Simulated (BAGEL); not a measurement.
**CH3NOSi (SMILES [H][Si]([H])([H])N=C=O): HF/STO-3G (density fitting with qzvpp-jkfit)**

Aim: the vertical ionisation energy of CH3NOSi at HF/STO-3G (density fitting with qzvpp-jkfit), from 2 runs. 

Program for the calculation: BAGEL 1.2.2.

9 further runs of the same task are left out: 7 that didn't finish, 2 set aside as unsound or not needed.

**1. The structure to begin with**

CH3NOSi has 7 atoms, charge 0, and is taken as a singlet. SMILES: `[H][Si]([H])([H])N=C=O`. Geometry: relaxed at GFN2-xTB.

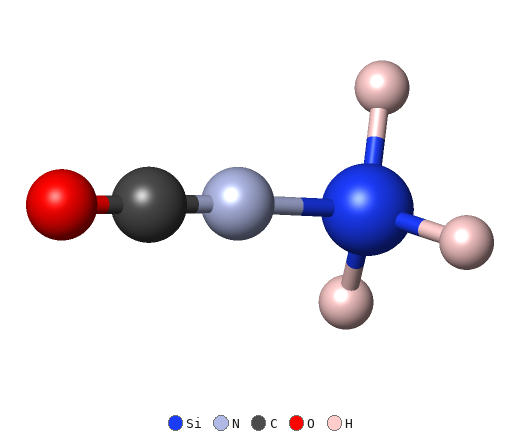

Viewed from a chosen angle; silicon blue, nitrogen light blue, carbon dark grey, oxygen red, hydrogen pink.

**2. A single-point energy at HF/STO-3G (density fitting with qzvpp-jkfit)**

hf.json

```json
{ "bagel": [

{
  "title": "molecule",
  "basis": "sto-3g",
  "df_basis": "qzvpp-jkfit",
  "angstrom": "true",
  "geometry": [
    { "atom": "Si", "xyz": [   -0.002880,   -0.001990,   -1.063700 ] },
    { "atom": "N", "xyz": [   -0.014160,    0.033040,    0.651740 ] },
    { "atom": "C", "xyz": [    0.004760,    0.005860,    1.834530 ] },
    { "atom": "O", "xyz": [    0.014960,   -0.012170,    2.990820 ] },
    { "atom": "H", "xyz": [    1.400400,   -0.007110,   -1.468610 ] },
    { "atom": "H", "xyz": [   -0.703260,    1.206090,   -1.488570 ] },
    { "atom": "H", "xyz": [   -0.699830,   -1.223710,   -1.456200 ] }
  ]
},
{ "title": "hf" },
{ "title": "print", "file": "orbitals.molden", "orbitals": "true" }

]}
```

Command:

```sh
$ BAGEL_NUM_THREADS=1 BAGEL hf.json > hf.out
```

The program printed:

```text
* using 1 threads per process

  ===============================================================
  ===============================================================

  *** Geometry ***

  { "atom" : "Si", "xyz" : [     -0.005442,     -0.003761,     -2.010102 ] },
  { "atom" : "N", "xyz" : [     -0.026759,      0.062437,      1.231610 ] },
  { "atom" : "C", "xyz" : [      0.008995,      0.011074,      3.466759 ] },
  { "atom" : "O", "xyz" : [      0.028270,     -0.022998,      5.651831 ] },
  { "atom" : "H", "xyz" : [      2.646372,     -0.013436,     -2.775271 ] },
  { "atom" : "H", "xyz" : [     -1.328969,      2.279180,     -2.812990 ] },
  { "atom" : "H", "xyz" : [     -1.322487,     -2.312477,     -2.751819 ] },

  Number of auxiliary basis functions:      411

  Since a DF basis is specified, we compute 2- and 3-index integrals:
    o Being stored without compression. Storage requirement is 0.002 GB

  Number of basis functions:       27
  Number of electrons      :       38

    * METHOD: MOLECULE                             0.10

  *** RHF ***

  === Nuclear Repulsion ===
   139.2020795479

      * DIIS with orbital gradients will be used.

  === RHF iteration (sto-3g) ===
      0       -452.23798250          0.02096241           0.01
      1       -452.30415728          0.01081912           0.01
      2       -452.32263249          0.00172048           0.01
      3       -452.32320375          0.00070137           0.01
      4       -452.32331690          0.00006275           0.01
      5       -452.32331840          0.00001325           0.01
      6       -452.32331848          0.00000198           0.01
      7       -452.32331849          0.00000036           0.01
      8       -452.32331849          0.00000012           0.01
      9       -452.32331849          0.00000006           0.01
     10       -452.32331849          0.00000003           0.01
     11       -452.32331849          0.00000002           0.01
     12       -452.32331849          0.00000001           0.01
    * SCF iteration converged.

    * Permanent dipole moment:
           (   -0.008811,     0.022119,     1.253251) a.u.

    * METHOD: HF                                   0.23

    * METHOD: PRINT                                0.00

  ===============================================================
```

Wall time 0.5 s (1 thread of Arm Neoverse V2, shared host); peak memory 0.083 GiB.

**3. The doublet cation at the same level**

job.json

```json
{ "bagel" : [

{
  "title" : "molecule",
  "basis" : "sto-3g",
  "df_basis" : "qzvpp-jkfit",
  "angstrom" : "true",
  "geometry" : [
    { "atom" : "Si", "xyz" : [      -0.002880,      -0.001990,      -1.063700 ] },
    { "atom" : "N", "xyz" : [      -0.014160,       0.033040,       0.651740 ] },
    { "atom" : "C", "xyz" : [       0.004760,       0.005860,       1.834530 ] },
    { "atom" : "O", "xyz" : [       0.014960,      -0.012170,       2.990820 ] },
    { "atom" : "H", "xyz" : [       1.400400,      -0.007110,      -1.468610 ] },
    { "atom" : "H", "xyz" : [      -0.703260,       1.206090,      -1.488570 ] },
    { "atom" : "H", "xyz" : [      -0.699830,      -1.223710,      -1.456200 ] }
  ]
},

{ "title" : "uhf", "charge" : 1, "nopen" : 1 },

{ "title" : "print", "file" : "orbitals.molden", "orbitals" : "true" }

]}
```

Command:

```sh
$ BAGEL_NUM_THREADS=1 BAGEL job.json > job.out
```

The program printed:

```text
* using 1 threads per process

  ===============================================================
  ===============================================================

  *** Geometry ***

  { "atom" : "Si", "xyz" : [     -0.005442,     -0.003761,     -2.010102 ] },
  { "atom" : "N", "xyz" : [     -0.026759,      0.062437,      1.231610 ] },
  { "atom" : "C", "xyz" : [      0.008995,      0.011074,      3.466759 ] },
  { "atom" : "O", "xyz" : [      0.028270,     -0.022998,      5.651831 ] },
  { "atom" : "H", "xyz" : [      2.646372,     -0.013436,     -2.775271 ] },
  { "atom" : "H", "xyz" : [     -1.328969,      2.279180,     -2.812990 ] },
  { "atom" : "H", "xyz" : [     -1.322487,     -2.312477,     -2.751819 ] },

  Number of auxiliary basis functions:      411

  Since a DF basis is specified, we compute 2- and 3-index integrals:
    o Being stored without compression. Storage requirement is 0.002 GB

  Number of basis functions:       27
  Number of electrons      :       38

    * METHOD: MOLECULE                             0.11

  *** Open-shell HF ***

  === Nuclear Repulsion ===
   139.2020795479

      * DIIS with orbital gradients will be used.

  === UHF iteration (sto-3g) ===
      0       -451.94272680          0.04376608           0.03
      1       -452.01661154          0.03481891           0.02
      2       -452.04926050          0.02439485           0.03
      3       -452.08135180          0.00340592           0.02
      4       -452.08681625          0.00245619           0.03
      5       -452.09078631          0.00156562           0.03
      6       -452.09280560          0.00050773           0.03
      7       -452.09290741          0.00011183           0.03
      8       -452.09291837          0.00002320           0.02
      9       -452.09292040          0.00001553           0.03
[... 63 lines of this table left out ...]
     73       -452.09292384          0.00000003           0.02
     74       -452.09292384          0.00000002           0.03
     75       -452.09292384          0.00000001           0.03
     76       -452.09292384          0.00000000           0.03
    * SCF iteration converged.

    * S^2 (UHF) is 0.9361

    * Permanent dipole moment:
           (    0.012252,    -0.021118,    -0.088327) a.u.

    * METHOD: UHF                                  1.98

    * METHOD: PRINT                                0.00

  ===============================================================
```

Wall time 2.2 s (1 thread of Arm Neoverse V2, shared host); peak memory 0.083 GiB.

**4. Summary of results**

Level: HF/STO-3G (density fitting with qzvpp-jkfit).

| quantity | value |
| --- | --- |
| singlet CH3NOSi: total energy | -452.32332 Eh |
| singlet CH3NOSi: dipole moment | 3.19 D |
| singlet CH3NOSi: HOMO energy | -8.04 eV |
| singlet CH3NOSi: LUMO energy | 10.48 eV |
| singlet CH3NOSi: HOMO–LUMO gap | 18.53 eV |
| doublet cation: total energy | -452.09292 Eh |
| doublet cation: ⟨S²⟩ | 0.936 |
| vertical ionisation energy (to the doublet cation) | 6.269 eV |

In words: The vertical ionisation energy comes to 6.27 eV (145 kcal/mol). −ε(HOMO) before ionisation, 8.04 eV, is 1.77 eV above this ionisation energy. In a minimal basis such a difference can be off by several eV, whatever the method. ⟨S²⟩ (doublet cation) is 0.94 where a pure doublet has 0.75: the reference is spin-contaminated.
